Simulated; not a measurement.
Run report: Si$_{2}$H$_{3}$Cl$_{3}$, molecular dynamics

- system: Si$_{2}$H$_{3}$Cl$_{3}$
- method: RKS B3LYP-D4/def2-SVP

One setting was made poor on purpose. It belongs to a series of runs on one base structure; here: dynamics from the start. Figures and captions count atoms from 1; the log counts them from 0 in places.

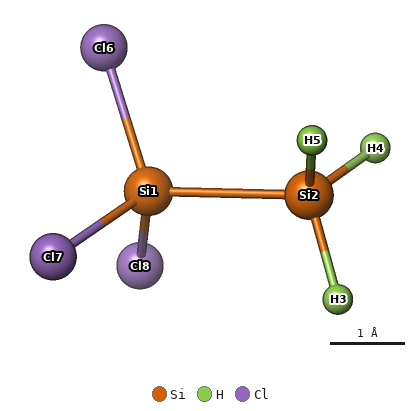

**Figure 1.** The starting structure (ball-and-stick view, seen at a tilt; atoms are numbered from 1 in the order of the input). Bond lengths as drawn: Cl–Si 2.07 Å, H–Si 1.49 Å and Si–Si 2.34 Å.

**Input file**
```yaml
crystal:
  periodic: [false, false, false]
  atoms:
    - { symbol: Si, position_ang: [0.000125, 0.000104, -0.050077] }
    - { symbol: Si, position_ang: [0.000747, -0.000112, 2.287485] }
    - { symbol: H, position_ang: [-1.404467, -0.140066, 2.761517] }
    - { symbol: H, position_ang: [0.823905, -1.146514, 2.764149] }
    - { symbol: H, position_ang: [0.581713, 1.286186, 2.763799] }
    - { symbol: Cl, position_ang: [1.930342, 0.203504, -0.770096] }
    - { symbol: Cl, position_ang: [-1.141126, 1.569704, -0.771234] }
    - { symbol: Cl, position_ang: [-0.789039, -1.772806, -0.771244] }
basis:
  gaussian: { orbitals: def2-SVP }
hamiltonian:
  xc: b3lyp
  dispersion: d4
md:
  timestep: 2.0
  n_steps: 40
  ensemble: nvt_langevin
  temperature: 1000.0
  initial_velocities: maxwell_boltzmann
  seed: 234269
  friction: 0.01
```

Command:
```bash
dft run input.yaml --threads 4 --pin off --max-ram 5120MiB --backend cpu --events-out ev --progress --plain --runs-dir out
```

**Log**
```
Engine: dft, aarch64-unknown-linux-gnu
Functional definition: B3LYP
  parameter a0 = 0.2
  parameter ax = 0.72
  parameter ac = 0.81
  exchange = (1 - a0 - ax)*slater_x + ax*b88_x + a0*exact_x
  correlation = (1 - ac)*vwn_rpa_c + ac*lyp_c
1033 factors; integrals over basis functions are off by at most 2.5e-4 eV
mean field evaluation 1: about -53360.5767 eV, gradient 1.7e1 eV
mean field evaluation 2: about -53360.3690 eV, gradient 2.0e1 eV
mean field evaluation 4: about -53361.4279 eV, gradient 4.5e-1 eV
mean field evaluation 8: about -53361.4270 eV, gradient 1.2e-2 eV
mean field -53361.42703061 eV, -1960.9962737005 hartree, gradient 4.3e-5 eV, S^2 0.000000; 0 other end points of the search recorded, 0 dependent functions left out
the calculation of the forces begins
reference -53361.42729648 eV, -1960.9962834712 hartree; 41, 41 occupied and 64, 64 virtual orbitals, 1033 factors
md step     0: t =     0.00 fs  T =   875.0 K  F+E_penalty+E_count = -53361.94745955 eV  E_kin = 0.904820 eV  (23 SCF iters)
these checks for a lower state are left out or cut short: starts, cluster_reference, orbital_swaps, neighbouring_geometries, increment
1033 factors; integrals over basis functions are off by at most 2.5e-4 eV
mean field evaluation 16: about -53361.2592 eV, gradient 4.0e-2 eV
mean field -53361.25884953 eV, -1960.9900931597 hartree, gradient 3.2e-5 eV, S^2 0.000000; 0 other end points of the search recorded, 0 dependent functions left out
[... from here on the field's lines of each further geometry are left out, up to the last ...]
md step     1: t =     2.00 fs  T =   787.4 K  F+E_penalty+E_count = -53361.78236423 eV  E_kin = 0.814188 eV  (23 SCF iters, 7 dispersion substeps)
md step     2: t =     4.00 fs  T =   881.1 K  F+E_penalty+E_count = -53361.63264280 eV  E_kin = 0.911124 eV  (23 SCF iters, 7 dispersion substeps)
md step     3: t =     6.00 fs  T =  1035.7 K  F+E_penalty+E_count = -53361.68906742 eV  E_kin = 1.070999 eV  (23 SCF iters, 7 dispersion substeps)
md step     4: t =     8.00 fs  T =   944.9 K  F+E_penalty+E_count = -53361.53450683 eV  E_kin = 0.977148 eV  (23 SCF iters, 7 dispersion substeps)
md step     5: t =    10.00 fs  T =   697.2 K  F+E_penalty+E_count = -53361.27651315 eV  E_kin = 0.720987 eV  (23 SCF iters, 7 dispersion substeps)
md step     6: t =    12.00 fs  T =   765.7 K  F+E_penalty+E_count = -53361.34761761 eV  E_kin = 0.791805 eV  (23 SCF iters, 7 dispersion substeps)
md step     7: t =    14.00 fs  T =   912.9 K  F+E_penalty+E_count = -53361.57309909 eV  E_kin = 0.944029 eV  (23 SCF iters, 7 dispersion substeps)
md step     8: t =    16.00 fs  T =   813.6 K  F+E_penalty+E_count = -53361.52373219 eV  E_kin = 0.841351 eV  (23 SCF iters, 7 dispersion substeps)
md step     9: t =    18.00 fs  T =   701.8 K  F+E_penalty+E_count = -53361.36043424 eV  E_kin = 0.725752 eV  (24 SCF iters, 7 dispersion substeps)
md step    10: t =    20.00 fs  T =   676.9 K  F+E_penalty+E_count = -53361.41868549 eV  E_kin = 0.699945 eV  (23 SCF iters, 7 dispersion substeps)
md step    11: t =    22.00 fs  T =   705.0 K  F+E_penalty+E_count = -53361.38828016 eV  E_kin = 0.729019 eV  (23 SCF iters, 7 dispersion substeps)
md step    12: t =    24.00 fs  T =   417.3 K  F+E_penalty+E_count = -53361.18509512 eV  E_kin = 0.431538 eV  (23 SCF iters, 7 dispersion substeps)
md step    13: t =    26.00 fs  T =   503.0 K  F+E_penalty+E_count = -53361.21274389 eV  E_kin = 0.520102 eV  (23 SCF iters, 7 dispersion substeps)
md step    14: t =    28.00 fs  T =   681.0 K  F+E_penalty+E_count = -53361.39448801 eV  E_kin = 0.704162 eV  (23 SCF iters, 7 dispersion substeps)
md step    15: t =    30.00 fs  T =   580.3 K  F+E_penalty+E_count = -53361.39717009 eV  E_kin = 0.600032 eV  (23 SCF iters, 7 dispersion substeps)
md step    16: t =    32.00 fs  T =   508.7 K  F+E_penalty+E_count = -53361.36736287 eV  E_kin = 0.525991 eV  (23 SCF iters, 7 dispersion substeps)
md step    17: t =    34.00 fs  T =   672.4 K  F+E_penalty+E_count = -53361.57813742 eV  E_kin = 0.695287 eV  (24 SCF iters, 7 dispersion substeps)
md step    18: t =    36.00 fs  T =   851.9 K  F+E_penalty+E_count = -53361.64884801 eV  E_kin = 0.880919 eV  (23 SCF iters, 7 dispersion substeps)
md step    19: t =    38.00 fs  T =   784.0 K  F+E_penalty+E_count = -53361.51644487 eV  E_kin = 0.810764 eV  (24 SCF iters, 7 dispersion substeps)
md step    20: t =    40.00 fs  T =   711.5 K  F+E_penalty+E_count = -53361.43730975 eV  E_kin = 0.735758 eV  (23 SCF iters, 7 dispersion substeps)
md step    21: t =    42.00 fs  T =   611.9 K  F+E_penalty+E_count = -53361.46632648 eV  E_kin = 0.632790 eV  (23 SCF iters, 7 dispersion substeps)
md step    22: t =    44.00 fs  T =   574.6 K  F+E_penalty+E_count = -53361.42397348 eV  E_kin = 0.594185 eV  (23 SCF iters, 7 dispersion substeps)
md step    23: t =    46.00 fs  T =   407.0 K  F+E_penalty+E_count = -53361.28002247 eV  E_kin = 0.420876 eV  (24 SCF iters, 7 dispersion substeps)
md step    24: t =    48.00 fs  T =   499.9 K  F+E_penalty+E_count = -53361.35362142 eV  E_kin = 0.516945 eV  (23 SCF iters, 7 dispersion substeps)
md step    25: t =    50.00 fs  T =   636.4 K  F+E_penalty+E_count = -53361.53417985 eV  E_kin = 0.658084 eV  (23 SCF iters, 7 dispersion substeps)
md step    26: t =    52.00 fs  T =   660.5 K  F+E_penalty+E_count = -53361.50963476 eV  E_kin = 0.682987 eV  (23 SCF iters, 7 dispersion substeps)
md step    27: t =    54.00 fs  T =   541.0 K  F+E_penalty+E_count = -53361.46548346 eV  E_kin = 0.559469 eV  (24 SCF iters, 7 dispersion substeps)
md step    28: t =    56.00 fs  T =   596.5 K  F+E_penalty+E_count = -53361.52236821 eV  E_kin = 0.616792 eV  (23 SCF iters, 7 dispersion substeps)
md step    29: t =    58.00 fs  T =   527.2 K  F+E_penalty+E_count = -53361.55694400 eV  E_kin = 0.545128 eV  (23 SCF iters, 7 dispersion substeps)
md step    30: t =    60.00 fs  T =   515.5 K  F+E_penalty+E_count = -53361.47217252 eV  E_kin = 0.533051 eV  (23 SCF iters, 7 dispersion substeps)
md step    31: t =    62.00 fs  T =   444.8 K  F+E_penalty+E_count = -53361.32683798 eV  E_kin = 0.459931 eV  (23 SCF iters, 7 dispersion substeps)
md step    32: t =    64.00 fs  T =   517.8 K  F+E_penalty+E_count = -53361.42164219 eV  E_kin = 0.535452 eV  (24 SCF iters, 7 dispersion substeps)
md step    33: t =    66.00 fs  T =   572.4 K  F+E_penalty+E_count = -53361.48052856 eV  E_kin = 0.591933 eV  (23 SCF iters, 7 dispersion substeps)
md step    34: t =    68.00 fs  T =   578.4 K  F+E_penalty+E_count = -53361.40657841 eV  E_kin = 0.598132 eV  (23 SCF iters, 7 dispersion substeps)
md step    35: t =    70.00 fs  T =   635.3 K  F+E_penalty+E_count = -53361.40210251 eV  E_kin = 0.656982 eV  (23 SCF iters, 7 dispersion substeps)
md step    36: t =    72.00 fs  T =   827.5 K  F+E_penalty+E_count = -53361.51945311 eV  E_kin = 0.855742 eV  (24 SCF iters, 7 dispersion substeps)
md step    37: t =    74.00 fs  T =   812.4 K  F+E_penalty+E_count = -53361.59142106 eV  E_kin = 0.840050 eV  (23 SCF iters, 7 dispersion substeps)
md step    38: t =    76.00 fs  T =   680.3 K  F+E_penalty+E_count = -53361.48126308 eV  E_kin = 0.703536 eV  (23 SCF iters, 7 dispersion substeps)
md step    39: t =    78.00 fs  T =   695.9 K  F+E_penalty+E_count = -53361.46505801 eV  E_kin = 0.719657 eV  (22 SCF iters, 7 dispersion substeps)
the calculation of the forces begins
reference -53361.02462304 eV, -1960.9814854952 hartree; 41, 41 occupied and 64, 64 virtual orbitals, 1033 factors
1033 factors; integrals over basis functions are off by at most 3.2e-4 eV
mean field -53361.02435390 eV, -1960.9814756044 hartree, gradient 3.7e-5 eV, S^2 0.000000; 1 other end points of the search recorded, 0 dependent functions left out
the calculation of the forces begins
reference -53361.02462304 eV, -1960.9814854952 hartree; 41, 41 occupied and 64, 64 virtual orbitals, 1033 factors
md step    40: t =    80.00 fs  T =   799.0 K  F+E_penalty+E_count = -53361.53043129 eV  E_kin = 0.826237 eV  (25 SCF iters, 7 dispersion substeps)
```

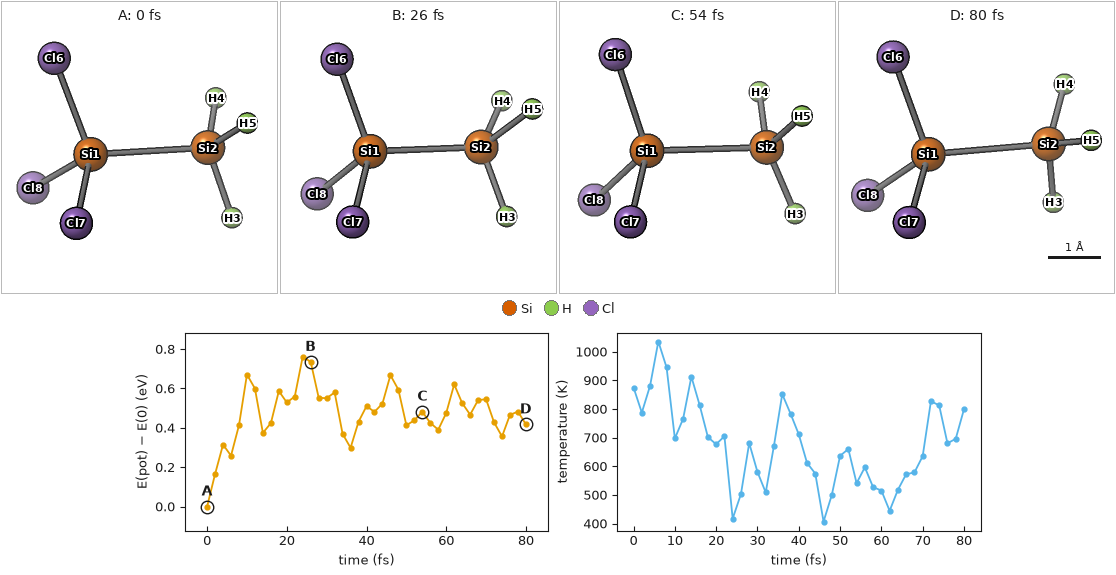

**Figure 2.** Frames of the molecular dynamics (ball-and-stick, seen at a tilt) above the curves, on which the letters mark them. The trajectory kept here has 41 frames over 80 fs. The temperature starts at 875 K, ranges from 407 to 1036 K and averages 612 K over the second half. The potential energy ends 0.417 eV above its first value. After an unweighted best fit of the last frame on the first, the root-mean-square displacement is 0.29 Å, and H3 has moved furthest (0.52 Å).

```
Total energy: -53361.53070043 eV, -1961.0000834962 hartree
Atom 0 at     0.104679     0.041955    -0.022417 Å, force    -0.169745     0.976076    -1.006002 eV/Å
Atom 1 at     0.474858     0.109850     2.333566 Å, force    -0.368469    -1.531683    -0.417096 eV/Å
Atom 2 at    -0.572197    -0.922626     2.747157 Å, force     0.001495     0.882169     0.208480 eV/Å
Atom 3 at     1.705012    -0.614890     2.753723 Å, force     0.274425     0.194998    -0.279215 eV/Å
Atom 4 at     0.507496     1.489732     2.843142 Å, force    -0.316627     0.192075     0.131721 eV/Å
Atom 5 at     1.884334     0.717276    -0.997916 Å, force    -0.748443    -0.633737     0.375777 eV/Å
Atom 6 at    -1.345385     1.508149    -0.674287 Å, force     0.730178    -0.903006     0.597111 eV/Å
Atom 7 at    -0.643464    -1.814971    -0.729522 Å, force     0.597185     0.823109     0.389223 eV/Å
Dipole moment:     0.087576    -0.034905     0.501937 e Å
```

**Trajectory as extended XYZ (Å, eV, eV/Å), 12 of the 41 frames kept, from step=0 to step=40**
```
8
Properties=species:S:1:pos:R:3:forces:R:3 step=0 time_fs=0.0 energy=-53361.94746 temperature=875.0
Si    0.0001    0.0001   -0.0501    0.0003  -0.0003   0.0004
Si    0.0007   -0.0001    2.2875   -0.0031  -0.0001   0.0023
H    -1.4045   -0.1401    2.7615    0.0061   0.0004   0.0035
H     0.8239   -1.1465    2.7641   -0.0037   0.0048  -0.0014
H     0.5817    1.2862    2.7638   -0.0035  -0.0047  -0.0004
Cl    1.9303    0.2035   -0.7701   -0.0046  -0.0008  -0.0038
Cl   -1.1411    1.5697   -0.7712    0.0053  -0.0057   0.0001
Cl   -0.7890   -1.7728   -0.7712    0.0032   0.0065  -0.0006
8
Properties=species:S:1:pos:R:3:forces:R:3 step=4 time_fs=8.0 energy=-53361.53451 temperature=944.9
Si    0.0599   -0.0040   -0.0266   -1.2022   0.2068  -0.8195
Si    0.0720   -0.0115    2.2261    0.8299  -1.0162   0.7050
H    -1.3247   -0.2823    2.6058   -0.3948   0.6250   0.2886
H     0.6910   -1.3831    2.7164    0.0477   1.4149  -0.3344
H     0.7806    1.3277    2.4906   -0.4736  -0.8037   0.4880
Cl    1.9103    0.2584   -0.7922    0.9008   0.0587  -0.4001
Cl   -1.1731    1.5279   -0.7589    0.2633  -0.0834   0.2205
Cl   -0.8084   -1.7294   -0.7325    0.0289  -0.4022  -0.1481
8
Properties=species:S:1:pos:R:3:forces:R:3 step=7 time_fs=14.0 energy=-53361.57310 temperature=912.9
Si    0.1022    0.0003   -0.0189   -1.7487   0.3785  -1.1645
Si    0.1318   -0.0338    2.1900    0.2685  -0.4150   1.3598
H    -1.3223   -0.1005    2.5021    0.0335   0.2761   0.3288
H     0.7634   -1.3274    2.7348   -0.1052   0.8361  -0.2449
H     0.8590    1.2584    2.4909   -0.2819  -0.4162   0.4209
Cl    1.9007    0.3087   -0.8095    1.5618   0.1264  -0.7393
Cl   -1.1814    1.4969   -0.7479    0.3039   0.0297   0.3133
Cl   -0.8074   -1.6905   -0.7111   -0.0320  -0.8154  -0.2742
8
Properties=species:S:1:pos:R:3:forces:R:3 step=11 time_fs=22.0 energy=-53361.38828 temperature=705.0
Si    0.1196    0.0129   -0.0397   -1.1632   0.5696  -0.7083
Si    0.1836   -0.0440    2.1593    1.0602   1.1506   2.9091
H    -1.2366    0.2282    2.5325    0.0106  -0.4356   0.2432
H     0.9459   -1.1687    2.8418   -0.6812  -0.0593  -0.4733
H     0.9966    1.1346    2.7959   -0.6081  -0.5208  -0.7493
Cl    1.8991    0.3760   -0.8295    1.7205   0.1114  -0.8725
Cl   -1.1812    1.4532   -0.7234   -0.1250   0.6285   0.1013
Cl   -0.7985   -1.6540   -0.6907   -0.2136  -1.4445  -0.4501
8
Properties=species:S:1:pos:R:3:forces:R:3 step=15 time_fs=30.0 energy=-53361.39717 temperature=580.3
Si    0.1006    0.0374   -0.0723    0.2836   0.0593   0.5137
Si    0.2353   -0.0200    2.1939   -1.2764   0.7156   1.0117
H    -1.1585    0.3107    2.7579    0.4466  -0.7983  -0.3151
H     0.9859   -1.1390    2.7164   -0.0354  -1.1600   0.1486
H     0.9516    1.0255    2.8719    0.7870   1.1939  -0.0338
Cl    1.9284    0.4520   -0.8422    0.7838  -0.1365  -0.4997
Cl   -1.1741    1.4348   -0.7116   -0.9159   1.4905  -0.3914
Cl   -0.8101   -1.6526   -0.6825   -0.0733  -1.3644  -0.4340
8
Properties=species:S:1:pos:R:3:forces:R:3 step=18 time_fs=36.0 energy=-53361.64885 temperature=851.9
Si    0.0924    0.0538   -0.1035    0.7861  -0.5616   1.3927
Si    0.2559   -0.0044    2.2278    0.6944  -0.0855   0.6352
H    -1.1142    0.0758    2.8514    0.2683  -0.1820  -0.1456
H     1.0164   -1.2929    2.5830   -0.5268   0.5384  -0.1021
H     1.0957    1.1428    2.7891   -0.3699  -0.3644  -0.3502
Cl    1.9466    0.5115   -0.8500    0.3252  -0.2708  -0.3565
Cl   -1.1820    1.4310   -0.7101   -1.3339   1.8779  -0.6914
Cl   -0.8227   -1.6730   -0.6729    0.1567  -0.9520  -0.3820
8
Properties=species:S:1:pos:R:3:forces:R:3 step=22 time_fs=44.0 energy=-53361.42397 temperature=574.6
Si    0.1032    0.0754   -0.1196    0.5380  -1.0654   1.5843
Si    0.2712    0.0169    2.2684   -0.3059  -1.1687  -1.1846
H    -1.0069   -0.3856    2.9468   -0.0462   0.8820  -0.0458
H     0.9677   -1.2572    2.4947    0.7138  -0.1993   0.0938
H     1.1047    1.1819    2.5491   -0.0013   0.4845   0.6658
Cl    1.9725    0.5960   -0.8775   -0.2223  -0.4079  -0.1227
Cl   -1.2145    1.4333   -0.7025   -1.2188   1.6873  -0.7249
Cl   -0.8250   -1.7064   -0.6665    0.5427  -0.2125  -0.2659
8
Properties=species:S:1:pos:R:3:forces:R:3 step=25 time_fs=50.0 energy=-53361.53418 temperature=636.4
Si    0.1245    0.0845   -0.1051   -0.4046  -0.7254   0.8874
Si    0.2796    0.0278    2.2836    0.6689  -0.3665  -1.2658
H    -0.9458   -0.4124    2.9829   -0.3180   0.5537   0.0767
H     1.1542   -1.1547    2.4389    0.4403  -0.0273   0.2143
H     1.0087    1.3107    2.5463   -0.3393  -0.1540   0.4905
Cl    1.9755    0.6473   -0.9037   -0.3964  -0.4955   0.0251
Cl   -1.2424    1.4565   -0.7076   -0.4855   0.8598  -0.3533
Cl   -0.8296   -1.7298   -0.6663    0.8347   0.3552  -0.0749
8
Properties=species:S:1:pos:R:3:forces:R:3 step=29 time_fs=58.0 energy=-53361.55694 temperature=527.2
Si    0.1437    0.0947   -0.0779   -1.1640  -0.2711  -0.0758
Si    0.3113    0.0447    2.3000    0.3284  -0.7465  -0.9541
H    -0.9797   -0.2783    2.9954    0.2931  -0.2027  -0.2238
H     1.4366   -0.9877    2.3482   -0.5251   0.3646   0.5226
H     0.7306    1.3789    2.7124    0.3269   0.4586   0.2392
Cl    1.9678    0.7006   -0.9476   -0.6159  -0.6088   0.2287
Cl   -1.2828    1.4845   -0.7085    0.2479   0.0050   0.0561
Cl   -0.8172   -1.7724   -0.6673    1.1087   1.0009   0.2071
8
Properties=species:S:1:pos:R:3:forces:R:3 step=33 time_fs=66.0 energy=-53361.48053 temperature=572.4
Si    0.1414    0.0834   -0.0376   -0.8920   0.3463  -1.0787
Si    0.3723    0.0685    2.3075    0.3312   0.4865  -0.2579
H    -0.9655   -0.2719    2.8520    0.1046  -0.6419   0.0739
H     1.6095   -0.8025    2.4486   -0.6425   0.1091   0.3942
H     0.5667    1.4398    2.9029    0.3142  -0.2132  -0.3719
Cl    1.9596    0.7318   -0.9725   -0.9454  -0.7474   0.4536
Cl   -1.3126    1.4945   -0.7032    0.6430  -0.5112   0.3915
Cl   -0.7736   -1.7963   -0.6709    1.0869   1.1717   0.3953
8
Properties=species:S:1:pos:R:3:forces:R:3 step=36 time_fs=72.0 energy=-53361.51945 temperature=827.5
Si    0.1308    0.0576   -0.0186   -0.5315   0.7458  -1.5106
Si    0.4239    0.0919    2.3150    0.3177  -0.4791   0.5303
H    -0.8759   -0.5216    2.8119    0.5731   0.0673  -0.0286
H     1.7069   -0.7521    2.6291   -1.0702   0.5671  -0.1757
H     0.5482    1.4745    2.9322    0.0360  -0.4192  -0.4475
Cl    1.9418    0.7324   -0.9955   -1.0957  -0.7989   0.5808
Cl   -1.3315    1.5004   -0.6916    0.8314  -0.8276   0.5860
Cl   -0.7222   -1.8153   -0.6877    0.9393   1.1446   0.4653
8
Properties=species:S:1:pos:R:3:forces:R:3 step=40 time_fs=80.0 energy=-53361.53043 temperature=799.0
Si    0.1047    0.0420   -0.0224   -0.1697   0.9761  -1.0060
Si    0.4749    0.1098    2.3336   -0.3685  -1.5317  -0.4171
H    -0.5722   -0.9226    2.7472    0.0015   0.8822   0.2085
H     1.7050   -0.6149    2.7537    0.2744   0.1950  -0.2792
H     0.5075    1.4897    2.8431   -0.3166   0.1921   0.1317
Cl    1.8843    0.7173   -0.9979   -0.7484  -0.6337   0.3758
Cl   -1.3454    1.5081   -0.6743    0.7302  -0.9030   0.5971
Cl   -0.6435   -1.8150   -0.7295    0.5972   0.8231   0.3892
```

**Key numbers**

```json
{"quantity": "outcome", "value": "finished"}
{"quantity": "mean temperature over the second half", "value": "612 K"}
{"quantity": "trajectory", "value": "40 steps, 80 fs"}
{"quantity": "ensemble", "value": "nvt_langevin"}
{"quantity": "temperature in the input", "value": "1000.0 K"}
{"quantity": "time step", "value": "2.0 fs"}
{"quantity": "potential energy (last step)", "value": "−53361.5307 eV"}
{"quantity": "mean-field energy (last step)", "value": "−53361.0246 eV"}
{"quantity": "largest force (length of the vector) (last step)", "value": "1.630 eV/Å"}
{"quantity": "hardware", "value": "4 threads of Arm Neoverse V2, 24 GiB of memory available, shared host"}
{"quantity": "wall time", "value": "48 s (CPU time 3 min)"}
{"quantity": "peak memory", "value": "0.26 GiB"}
```

**Remarks**

A deliberately poor setting: time step. So short a trajectory is not equilibrated. The logged temperature at the start can lie below the typed one, since it is counted over all degrees of freedom. The temperature stays far from the 1000 K of the thermostat over the second half: the run isn't equilibrated.
